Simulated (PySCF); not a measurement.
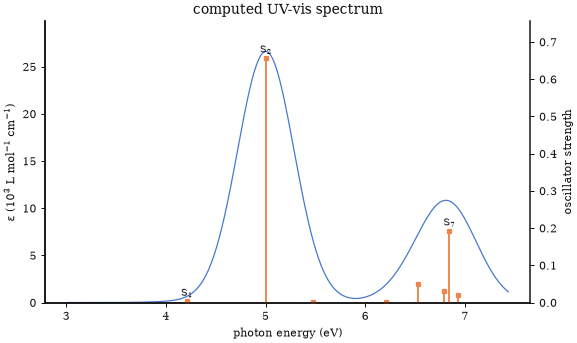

Computed absorption of C₅H₈Ge, SMILES C=C=C=C[CH2][GeH3], singlet. Vertical TDDFT excitations, PBE0/def2-SVPD in PySCF 2.14.0, at a GFN2-xTB geometry (no frequency check), gas phase. Only the first 8 singlet excitations are included; each is broadened by a Gaussian of 1/e half-width 0.40 eV. Sticks give oscillator strengths (right axis).

> Where is the lowest singlet, and is it bright?

S1 lies at 4.21 eV (294 nm) with f = 0.003, mainly HOMO−1 → LUMO (98 %); it is dark or nearly so.

> Where is the maximum of the broadened curve, and how high is it?

At about 5.0 eV (248 nm), with ε near 27000 L mol⁻¹ cm⁻¹.

> List the transitions behind the spectrum.

| state | E (eV) | λ (nm) | f | main character |
| --- | --- | --- | --- | --- |
| S1 | 4.21 | 294 | 0.003 | HOMO−1 → LUMO (98 %) |
| S2 | 5.00 | 248 | 0.657 | HOMO → LUMO (91 %) |
| S3 | 5.48 | 226 | 0.001 | HOMO → LUMO+1 (78 %) |
| S4 | 6.20 | 200 | 0.001 | HOMO → LUMO+3 (65 %) |
| S5 | 6.53 | 190 | 0.049 | HOMO → LUMO+2 (72 %) |
| S6 | 6.80 | 182 | 0.030 | HOMO → LUMO+4 (85 %) |
| S7 | 6.84 | 181 | 0.192 | HOMO−1 → LUMO+1 (71 %) |
| S8 | 6.94 | 179 | 0.019 | HOMO−2 → LUMO (80 %) |

Known limits of this run: states above the negative HOMO energy depend on the basis; the tight-binding geometry is rougher than a DFT one and adds to the error; one conformer of a flexible molecule; core orbitals are frozen in the response.

A run of the TDDFT PBE0/def2-SVPD calculation behind this (14 atoms in its input) took 34 s on one thread of Intel Xeon, with a peak memory of 0.8 GiB. The host was shared with other jobs, which can slow a run.
